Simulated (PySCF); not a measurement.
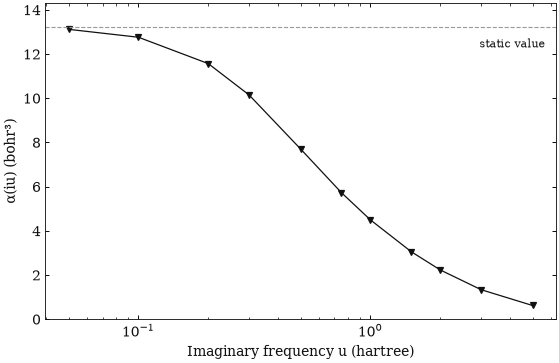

Dipole polarisability at imaginary frequency of Pb²⁺ ([Xe] 4f¹⁴ 5d¹⁰ 6s²). Coupled response at the M06 level; PySCF, def2-TZVPPD with a 60-electron core potential, unrestricted single determinants, no spin-orbit coupling.

**Describe the response.**

The static dipole polarisability is 13.2 bohr³; α(iu) falls to half of it near u = 0.62 hartree. The Casimir–Polder integral gives C₆ = 89.0 hartree bohr⁶ for two such species.
